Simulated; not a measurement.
**BSiH$_{6}$: molecular dynamics (part 1 of 4)**

The run: molecular dynamics of BSiH$_{6}$, multiplicity 2. Method and program: UKS PBE/def2-SVP.

It belongs to a series of runs on one base structure; here: dynamics from the highest image of the converged band. Figures and captions count atoms from 1; the log counts them from 0 in places.

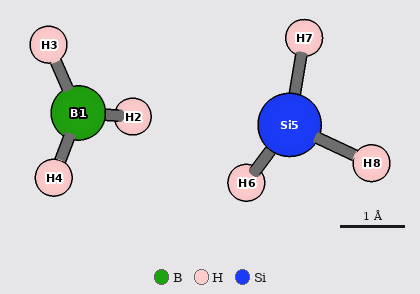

Figure 1. The structure as given in the input (ball-and-stick view, seen at a tilt; atoms are numbered from 1 in the order of the input).

The input
```yaml
crystal:
  periodic: [false, false, false]
  atoms:
    - { symbol: B, position_ang: [-0.009727, -0.011704, -0.743094] }
    - { symbol: H, position_ang: [-0.010682, 0.016877, 0.47207] }
    - { symbol: H, position_ang: [1.042586, -0.037456, -1.348711] }
    - { symbol: H, position_ang: [-1.060881, -0.014328, -1.35127] }
    - { symbol: Si, position_ang: [0.026247, 0.046509, 4.031018] }
    - { symbol: H, position_ang: [-0.762257, -1.201433, 4.323757] }
    - { symbol: H, position_ang: [1.435519, -0.065549, 4.546921] }
    - { symbol: H, position_ang: [-0.660806, 1.267084, 4.581509] }
magnetization:
  spin_polarized: true
  initial_magnetization: 1
basis:
  gaussian: { orbitals: def2-SVP }
hamiltonian:
  xc: pbe
md:
  timestep: 0.5
  n_steps: 200
  ensemble: nve
  temperature: 100.0
  initial_velocities: maxwell_boltzmann
  seed: 11229
```

Launched with:
```bash
dft run input.yaml --threads 1 --pin off --max-ram 2048MiB --backend cpu --events-out ev --progress --plain --runs-dir out
```

Log
```
Engine: dft, aarch64-unknown-linux-gnu
Functional definition: PBE
  parameter kappa = 0.804
  parameter beta = 0.06672455060314922
  exchange = pbe_x(kappa = kappa, mu = beta*pi^2/3)
  correlation = pbe_c(beta = beta)
698 factors; their error is unknown
mean field evaluation 1: about -8627.8712 eV, gradient 2.5e1 eV
mean field evaluation 2: about -8424.5223 eV, gradient 8.3e1 eV
mean field evaluation 4: about -8639.0895 eV, gradient 6.8e0 eV
mean field evaluation 8: about -8639.4835 eV, gradient 2.7e-1 eV
mean field evaluation 16: about -8639.4421 eV, gradient 3.1e-4 eV
mean field -8639.44211043 eV, -317.4936415342 hartree, gradient 7.2e-6 eV, S^2 0.752293; 0 other end points of the search recorded, 0 dependent functions left out
the calculation of the forces begins
reference -8639.44215039 eV, -317.4936430026 hartree; 13, 12 occupied and 49, 50 virtual orbitals, 698 factors
md step     0: t =     0.00 fs  T =   100.0 K  F+E_penalty+E_count = -8639.44211043 eV  E_kin = 0.077556 eV  conserved = -8639.36455443 eV  (30 SCF iters)
these checks for a lower state are left out or cut short: starts, cluster_reference, orbital_swaps, neighbouring_geometries, increment
698 factors; their error is unknown
mean field -8639.43964084 eV, -317.4935507783 hartree, gradient 5.2e-6 eV, S^2 0.752284; 0 other end points of the search recorded, 0 dependent functions left out
the calculation of the forces begins
reference -8639.43968080 eV, -317.4935522468 hartree; 13, 12 occupied and 49, 50 virtual orbitals, 698 factors
md step     1: t =     0.50 fs  T =    96.9 K  F+E_penalty+E_count = -8639.43964084 eV  E_kin = 0.075126 eV  conserved = -8639.36451444 eV  (28 SCF iters)
[... from here on the SCF iterations and repeated set-up lines of each step are left out, up to the last step ...]
md step     2: t =     1.00 fs  T =    88.1 K  F+E_penalty+E_count = -8639.43276388 eV  E_kin = 0.068337 eV  conserved = -8639.36442685 eV  (28 SCF iters)
md step     3: t =     1.50 fs  T =    75.4 K  F+E_penalty+E_count = -8639.42282574 eV  E_kin = 0.058514 eV  conserved = -8639.36431135 eV  (24 SCF iters)
md step     4: t =     2.00 fs  T =    61.2 K  F+E_penalty+E_count = -8639.41162761 eV  E_kin = 0.047438 eV  conserved = -8639.36418955 eV  (22 SCF iters)
md step     5: t =     2.50 fs  T =    47.7 K  F+E_penalty+E_count = -8639.40108492 eV  E_kin = 0.037004 eV  conserved = -8639.36408135 eV  (23 SCF iters)
md step     6: t =     3.00 fs  T =    37.3 K  F+E_penalty+E_count = -8639.39290475 eV  E_kin = 0.028901 eV  conserved = -8639.36400368 eV  (23 SCF iters)
md step     7: t =     3.50 fs  T =    31.4 K  F+E_penalty+E_count = -8639.38831773 eV  E_kin = 0.024350 eV  conserved = -8639.36396758 eV  (23 SCF iters)
md step     8: t =     4.00 fs  T =    30.8 K  F+E_penalty+E_count = -8639.38789698 eV  E_kin = 0.023919 eV  conserved = -8639.36397792 eV  (22 SCF iters)
md step     9: t =     4.50 fs  T =    35.4 K  F+E_penalty+E_count = -8639.39147937 eV  E_kin = 0.027447 eV  conserved = -8639.36403263 eV  (23 SCF iters)
md step    10: t =     5.00 fs  T =    43.9 K  F+E_penalty+E_count = -8639.39819947 eV  E_kin = 0.034077 eV  conserved = -8639.36412277 eV  (23 SCF iters)
md step    11: t =     5.50 fs  T =    54.7 K  F+E_penalty+E_count = -8639.40663448 eV  E_kin = 0.042401 eV  conserved = -8639.36423339 eV  (23 SCF iters)
md step    12: t =     6.00 fs  T =    65.4 K  F+E_penalty+E_count = -8639.41504626 eV  E_kin = 0.050701 eV  conserved = -8639.36434511 eV  (23 SCF iters)
md step    13: t =     6.50 fs  T =    73.8 K  F+E_penalty+E_count = -8639.42169278 eV  E_kin = 0.057257 eV  conserved = -8639.36443620 eV  (29 SCF iters)
md step    14: t =     7.00 fs  T =    78.2 K  F+E_penalty+E_count = -8639.42516762 eV  E_kin = 0.060680 eV  conserved = -8639.36448730 eV  (28 SCF iters)
md step    15: t =     7.50 fs  T =    77.6 K  F+E_penalty+E_count = -8639.42470485 eV  E_kin = 0.060219 eV  conserved = -8639.36448570 eV  (28 SCF iters)
md step    16: t =     8.00 fs  T =    72.1 K  F+E_penalty+E_count = -8639.42037709 eV  E_kin = 0.055949 eV  conserved = -8639.36442849 eV  (28 SCF iters)
md step    17: t =     8.50 fs  T =    62.9 K  F+E_penalty+E_count = -8639.41312181 eV  E_kin = 0.048794 eV  conserved = -8639.36432769 eV  (28 SCF iters)
md step    18: t =     9.00 fs  T =    52.0 K  F+E_penalty+E_count = -8639.40454945 eV  E_kin = 0.040342 eV  conserved = -8639.36420757 eV  (23 SCF iters)
md step    19: t =     9.50 fs  T =    41.9 K  F+E_penalty+E_count = -8639.39656252 eV  E_kin = 0.032464 eV  conserved = -8639.36409858 eV  (23 SCF iters)
md step    20: t =    10.00 fs  T =    34.6 K  F+E_penalty+E_count = -8639.39088249 eV  E_kin = 0.026855 eV  conserved = -8639.36402772 eV  (22 SCF iters)
md step    21: t =    10.50 fs  T =    31.7 K  F+E_penalty+E_count = -8639.38863161 eV  E_kin = 0.024622 eV  conserved = -8639.36400969 eV  (22 SCF iters)
md step    22: t =    11.00 fs  T =    33.6 K  F+E_penalty+E_count = -8639.39010329 eV  E_kin = 0.026060 eV  conserved = -8639.36404279 eV  (23 SCF iters)
md step    23: t =    11.50 fs  T =    39.5 K  F+E_penalty+E_count = -8639.39478070 eV  E_kin = 0.030668 eV  conserved = -8639.36411282 eV  (22 SCF iters)
md step    24: t =    12.00 fs  T =    48.2 K  F+E_penalty+E_count = -8639.40155920 eV  E_kin = 0.037361 eV  conserved = -8639.36419852 eV  (29 SCF iters)
md step    25: t =    12.50 fs  T =    57.8 K  F+E_penalty+E_count = -8639.40907225 eV  E_kin = 0.044792 eV  conserved = -8639.36428030 eV  (22 SCF iters)
md step    26: t =    13.00 fs  T =    66.6 K  F+E_penalty+E_count = -8639.41600335 eV  E_kin = 0.051660 eV  conserved = -8639.36434372 eV  (22 SCF iters)
md step    27: t =    13.50 fs  T =    73.4 K  F+E_penalty+E_count = -8639.42131560 eV  E_kin = 0.056934 eV  conserved = -8639.36438160 eV  (23 SCF iters)
md step    28: t =    14.00 fs  T =    77.3 K  F+E_penalty+E_count = -8639.42437431 eV  E_kin = 0.059982 eV  conserved = -8639.36439250 eV  (22 SCF iters)
md step    29: t =    14.50 fs  T =    78.1 K  F+E_penalty+E_count = -8639.42497769 eV  E_kin = 0.060599 eV  conserved = -8639.36437877 eV  (23 SCF iters)
md step    30: t =    15.00 fs  T =    76.0 K  F+E_penalty+E_count = -8639.42332149 eV  E_kin = 0.058976 eV  conserved = -8639.36434508 eV  (22 SCF iters)
md step    31: t =    15.50 fs  T =    71.7 K  F+E_penalty+E_count = -8639.41992225 eV  E_kin = 0.055624 eV  conserved = -8639.36429865 eV  (23 SCF iters)
md step    32: t =    16.00 fs  T =    66.1 K  F+E_penalty+E_count = -8639.41551025 eV  E_kin = 0.051264 eV  conserved = -8639.36424649 eV  (22 SCF iters)
md step    33: t =    16.50 fs  T =    60.2 K  F+E_penalty+E_count = -8639.41090933 eV  E_kin = 0.046713 eV  conserved = -8639.36419667 eV  (23 SCF iters)
md step    34: t =    17.00 fs  T =    55.1 K  F+E_penalty+E_count = -8639.40690618 eV  E_kin = 0.042749 eV  conserved = -8639.36415713 eV  (22 SCF iters)
md step    35: t =    17.50 fs  T =    51.6 K  F+E_penalty+E_count = -8639.40412388 eV  E_kin = 0.039989 eV  conserved = -8639.36413467 eV  (22 SCF iters)
md step    36: t =    18.00 fs  T =    50.0 K  F+E_penalty+E_count = -8639.40291557 eV  E_kin = 0.038782 eV  conserved = -8639.36413336 eV  (23 SCF iters)
md step    37: t =    18.50 fs  T =    50.5 K  F+E_penalty+E_count = -8639.40330140 eV  E_kin = 0.039148 eV  conserved = -8639.36415389 eV  (23 SCF iters)
md step    38: t =    19.00 fs  T =    52.6 K  F+E_penalty+E_count = -8639.40496804 eV  E_kin = 0.040777 eV  conserved = -8639.36419106 eV  (23 SCF iters)
md step    39: t =    19.50 fs  T =    55.6 K  F+E_penalty+E_count = -8639.40734959 eV  E_kin = 0.043114 eV  conserved = -8639.36423518 eV  (22 SCF iters)
md step    40: t =    20.00 fs  T =    58.7 K  F+E_penalty+E_count = -8639.40978024 eV  E_kin = 0.045507 eV  conserved = -8639.36427370 eV  (23 SCF iters)
md step    41: t =    20.50 fs  T =    61.1 K  F+E_penalty+E_count = -8639.41168724 eV  E_kin = 0.047392 eV  conserved = -8639.36429516 eV  (24 SCF iters)
md step    42: t =    21.00 fs  T =    62.5 K  F+E_penalty+E_count = -8639.41276325 eV  E_kin = 0.048469 eV  conserved = -8639.36429384 eV  (24 SCF iters)
md step    43: t =    21.50 fs  T =    62.9 K  F+E_penalty+E_count = -8639.41304907 eV  E_kin = 0.048776 eV  conserved = -8639.36427320 eV  (22 SCF iters)
md step    44: t =    22.00 fs  T =    62.7 K  F+E_penalty+E_count = -8639.41287805 eV  E_kin = 0.048633 eV  conserved = -8639.36424470 eV  (22 SCF iters)
md step    45: t =    22.50 fs  T =    62.5 K  F+E_penalty+E_count = -8639.41269461 eV  E_kin = 0.048470 eV  conserved = -8639.36422416 eV  (23 SCF iters)
md step    46: t =    23.00 fs  T =    62.7 K  F+E_penalty+E_count = -8639.41281792 eV  E_kin = 0.048594 eV  conserved = -8639.36422370 eV  (23 SCF iters)
md step    47: t =    23.50 fs  T =    63.2 K  F+E_penalty+E_count = -8639.41326503 eV  E_kin = 0.049021 eV  conserved = -8639.36424399 eV  (22 SCF iters)
md step    48: t =    24.00 fs  T =    63.8 K  F+E_penalty+E_count = -8639.41373106 eV  E_kin = 0.049455 eV  conserved = -8639.36427576 eV  (23 SCF iters)
md step    49: t =    24.50 fs  T =    63.7 K  F+E_penalty+E_count = -8639.41373285 eV  E_kin = 0.049430 eV  conserved = -8639.36430297 eV  (23 SCF iters)
md step    50: t =    25.00 fs  T =    62.6 K  F+E_penalty+E_count = -8639.41285087 eV  E_kin = 0.048540 eV  conserved = -8639.36431122 eV  (30 SCF iters)
md step    51: t =    25.50 fs  T =    60.2 K  F+E_penalty+E_count = -8639.41094828 eV  E_kin = 0.046654 eV  conserved = -8639.36429427 eV  (22 SCF iters)
md step    52: t =    26.00 fs  T =    56.7 K  F+E_penalty+E_count = -8639.40826891 eV  E_kin = 0.044013 eV  conserved = -8639.36425608 eV  (23 SCF iters)
md step    53: t =    26.50 fs  T =    53.1 K  F+E_penalty+E_count = -8639.40538076 eV  E_kin = 0.041172 eV  conserved = -8639.36420851 eV  (22 SCF iters)
md step    54: t =    27.00 fs  T =    50.1 K  F+E_penalty+E_count = -8639.40300069 eV  E_kin = 0.038835 eV  conserved = -8639.36416571 eV  (23 SCF iters)
md step    55: t =    27.50 fs  T =    48.5 K  F+E_penalty+E_count = -8639.40177824 eV  E_kin = 0.037639 eV  conserved = -8639.36413924 eV  (23 SCF iters)
md step    56: t =    28.00 fs  T =    49.0 K  F+E_penalty+E_count = -8639.40211562 eV  E_kin = 0.037980 eV  conserved = -8639.36413516 eV  (23 SCF iters)
md step    57: t =    28.50 fs  T =    51.5 K  F+E_penalty+E_count = -8639.40407221 eV  E_kin = 0.039919 eV  conserved = -8639.36415308 eV  (23 SCF iters)
md step    58: t =    29.00 fs  T =    55.7 K  F+E_penalty+E_count = -8639.40736524 eV  E_kin = 0.043178 eV  conserved = -8639.36418774 eV  (23 SCF iters)
md step    59: t =    29.50 fs  T =    60.9 K  F+E_penalty+E_count = -8639.41144591 eV  E_kin = 0.047214 eV  conserved = -8639.36423166 eV  (23 SCF iters)
md step    60: t =    30.00 fs  T =    66.2 K  F+E_penalty+E_count = -8639.41561514 eV  E_kin = 0.051338 eV  conserved = -8639.36427706 eV  (23 SCF iters)
md step    61: t =    30.50 fs  T =    70.7 K  F+E_penalty+E_count = -8639.41914600 eV  E_kin = 0.054830 eV  conserved = -8639.36431639 eV  (22 SCF iters)
md step    62: t =    31.00 fs  T =    73.6 K  F+E_penalty+E_count = -8639.42139705 eV  E_kin = 0.057051 eV  conserved = -8639.36434642 eV  (22 SCF iters)
md step    63: t =    31.50 fs  T =    74.2 K  F+E_penalty+E_count = -8639.42189460 eV  E_kin = 0.057533 eV  conserved = -8639.36436139 eV  (23 SCF iters)
md step    64: t =    32.00 fs  T =    72.3 K  F+E_penalty+E_count = -8639.42040778 eV  E_kin = 0.056049 eV  conserved = -8639.36435842 eV  (23 SCF iters)
md step    65: t =    32.50 fs  T =    67.9 K  F+E_penalty+E_count = -8639.41699872 eV  E_kin = 0.052663 eV  conserved = -8639.36433556 eV  (23 SCF iters)
md step    66: t =    33.00 fs  T =    61.6 K  F+E_penalty+E_count = -8639.41205314 eV  E_kin = 0.047760 eV  conserved = -8639.36429292 eV  (23 SCF iters)
md step    67: t =    33.50 fs  T =    54.2 K  F+E_penalty+E_count = -8639.40627361 eV  E_kin = 0.042040 eV  conserved = -8639.36423399 eV  (22 SCF iters)
md step    68: t =    34.00 fs  T =    47.0 K  F+E_penalty+E_count = -8639.40061463 eV  E_kin = 0.036447 eV  conserved = -8639.36416779 eV  (22 SCF iters)
md step    69: t =    34.50 fs  T =    41.3 K  F+E_penalty+E_count = -8639.39613967 eV  E_kin = 0.032032 eV  conserved = -8639.36410743 eV  (22 SCF iters)
md step    70: t =    35.00 fs  T =    38.3 K  F+E_penalty+E_count = -8639.39380929 eV  E_kin = 0.029741 eV  conserved = -8639.36406850 eV  (22 SCF iters)
md step    71: t =    35.50 fs  T =    38.9 K  F+E_penalty+E_count = -8639.39423785 eV  E_kin = 0.030174 eV  conserved = -8639.36406401 eV  (22 SCF iters)
md step    72: t =    36.00 fs  T =    43.1 K  F+E_penalty+E_count = -8639.39749397 eV  E_kin = 0.033395 eV  conserved = -8639.36409908 eV  (22 SCF iters)
md step    73: t =    36.50 fs  T =    50.1 K  F+E_penalty+E_count = -8639.40302503 eV  E_kin = 0.038857 eV  conserved = -8639.36416797 eV  (22 SCF iters)
md step    74: t =    37.00 fs  T =    58.7 K  F+E_penalty+E_count = -8639.40975081 eV  E_kin = 0.045497 eV  conserved = -8639.36425430 eV  (22 SCF iters)
md step    75: t =    37.50 fs  T =    67.0 K  F+E_penalty+E_count = -8639.41631221 eV  E_kin = 0.051975 eV  conserved = -8639.36433753 eV  (21 SCF iters)
md step    76: t =    38.00 fs  T =    73.5 K  F+E_penalty+E_count = -8639.42139292 eV  E_kin = 0.056994 eV  conserved = -8639.36439874 eV  (28 SCF iters)
md step    77: t =    38.50 fs  T =    76.8 K  F+E_penalty+E_count = -8639.42401608 eV  E_kin = 0.059590 eV  conserved = -8639.36442601 eV  (30 SCF iters)
md step    78: t =    39.00 fs  T =    76.5 K  F+E_penalty+E_count = -8639.42373557 eV  E_kin = 0.059319 eV  conserved = -8639.36441660 eV  (29 SCF iters)
md step    79: t =    39.50 fs  T =    72.6 K  F+E_penalty+E_count = -8639.42068897 eV  E_kin = 0.056315 eV  conserved = -8639.36437426 eV  (28 SCF iters)
md step    80: t =    40.00 fs  T =    66.0 K  F+E_penalty+E_count = -8639.41553235 eV  E_kin = 0.051223 eV  conserved = -8639.36430911 eV  (22 SCF iters)
md step    81: t =    40.50 fs  T =    58.1 K  F+E_penalty+E_count = -8639.40928754 eV  E_kin = 0.045054 eV  conserved = -8639.36423339 eV  (23 SCF iters)
md step    82: t =    41.00 fs  T =    50.3 K  F+E_penalty+E_count = -8639.40314790 eV  E_kin = 0.038988 eV  conserved = -8639.36415992 eV  (22 SCF iters)
md step    83: t =    41.50 fs  T =    44.1 K  F+E_penalty+E_count = -8639.39827209 eV  E_kin = 0.034171 eV  conserved = -8639.36410084 eV  (23 SCF iters)
md step    84: t =    42.00 fs  T =    40.6 K  F+E_penalty+E_count = -8639.39559058 eV  E_kin = 0.031525 eV  conserved = -8639.36406606 eV  (22 SCF iters)
md step    85: t =    42.50 fs  T =    40.7 K  F+E_penalty+E_count = -8639.39564872 eV  E_kin = 0.031587 eV  conserved = -8639.36406168 eV  (22 SCF iters)
md step    86: t =    43.00 fs  T =    44.4 K  F+E_penalty+E_count = -8639.39850953 eV  E_kin = 0.034421 eV  conserved = -8639.36408899 eV  (22 SCF iters)
md step    87: t =    43.50 fs  T =    51.0 K  F+E_penalty+E_count = -8639.40373468 eV  E_kin = 0.039591 eV  conserved = -8639.36414389 eV  (23 SCF iters)
md step    88: t =    44.00 fs  T =    59.6 K  F+E_penalty+E_count = -8639.41045143 eV  E_kin = 0.046234 eV  conserved = -8639.36421710 eV  (23 SCF iters)
md step    89: t =    44.50 fs  T =    68.6 K  F+E_penalty+E_count = -8639.41749915 eV  E_kin = 0.053203 eV  conserved = -8639.36429600 eV  (22 SCF iters)
md step    90: t =    45.00 fs  T =    76.4 K  F+E_penalty+E_count = -8639.42363142 eV  E_kin = 0.059265 eV  conserved = -8639.36436617 eV  (24 SCF iters)
md step    91: t =    45.50 fs  T =    81.7 K  F+E_penalty+E_count = -8639.42774228 eV  E_kin = 0.063328 eV  conserved = -8639.36441393 eV  (29 SCF iters)
md step    92: t =    46.00 fs  T =    83.4 K  F+E_penalty+E_count = -8639.42907727 eV  E_kin = 0.064647 eV  conserved = -8639.36442993 eV  (29 SCF iters)
md step    93: t =    46.50 fs  T =    81.2 K  F+E_penalty+E_count = -8639.42738575 eV  E_kin = 0.062975 eV  conserved = -8639.36441107 eV  (29 SCF iters)
md step    94: t =    47.00 fs  T =    75.6 K  F+E_penalty+E_count = -8639.42297695 eV  E_kin = 0.058617 eV  conserved = -8639.36435980 eV  (29 SCF iters)
md step    95: t =    47.50 fs  T =    67.5 K  F+E_penalty+E_count = -8639.41666425 eV  E_kin = 0.052377 eV  conserved = -8639.36428751 eV  (24 SCF iters)
md step    96: t =    48.00 fs  T =    58.5 K  F+E_penalty+E_count = -8639.40958996 eV  E_kin = 0.045380 eV  conserved = -8639.36421017 eV  (22 SCF iters)
md step    97: t =    48.50 fs  T =    50.1 K  F+E_penalty+E_count = -8639.40297658 eV  E_kin = 0.038832 eV  conserved = -8639.36414410 eV  (23 SCF iters)
md step    98: t =    49.00 fs  T =    43.5 K  F+E_penalty+E_count = -8639.39787045 eV  E_kin = 0.033768 eV  conserved = -8639.36410196 eV  (23 SCF iters)
md step    99: t =    49.50 fs  T =    39.8 K  F+E_penalty+E_count = -8639.39494949 eV  E_kin = 0.030861 eV  conserved = -8639.36408819 eV  (22 SCF iters)
md step   100: t =    50.00 fs  T =    39.1 K  F+E_penalty+E_count = -8639.39444798 eV  E_kin = 0.030348 eV  conserved = -8639.36409983 eV  (23 SCF iters)
md step   101: t =    50.50 fs  T =    41.3 K  F+E_penalty+E_count = -8639.39619648 eV  E_kin = 0.032067 eV  conserved = -8639.36412926 eV  (21 SCF iters)
md step   102: t =    51.00 fs  T =    45.9 K  F+E_penalty+E_count = -8639.39973539 eV  E_kin = 0.035567 eV  conserved = -8639.36416823 eV  (30 SCF iters)
md step   103: t =    51.50 fs  T =    51.9 K  F+E_penalty+E_count = -8639.40444185 eV  E_kin = 0.040231 eV  conserved = -8639.36421072 eV  (22 SCF iters)
md step   104: t =    52.00 fs  T =    58.5 K  F+E_penalty+E_count = -8639.40962694 eV  E_kin = 0.045373 eV  conserved = -8639.36425361 eV  (22 SCF iters)
md step   105: t =    52.50 fs  T =    64.9 K  F+E_penalty+E_count = -8639.41459331 eV  E_kin = 0.050299 eV  conserved = -8639.36429430 eV  (23 SCF iters)
md step   106: t =    53.00 fs  T =    70.1 K  F+E_penalty+E_count = -8639.41867802 eV  E_kin = 0.054348 eV  conserved = -8639.36432992 eV  (22 SCF iters)
md step   107: t =    53.50 fs  T =    73.4 K  F+E_penalty+E_count = -8639.42130530 eV  E_kin = 0.056949 eV  conserved = -8639.36435600 eV  (23 SCF iters)
md step   108: t =    54.00 fs  T =    74.4 K  F+E_penalty+E_count = -8639.42206314 eV  E_kin = 0.057697 eV  conserved = -8639.36436581 eV  (22 SCF iters)
```

The PBE/def2-SVP dynamics run behind this (8 atoms in its input) took 5.7 min of wall time on one thread of Arm Neoverse V1, with a peak memory of 0.11 GiB. The host was shared, and the program was a development build.
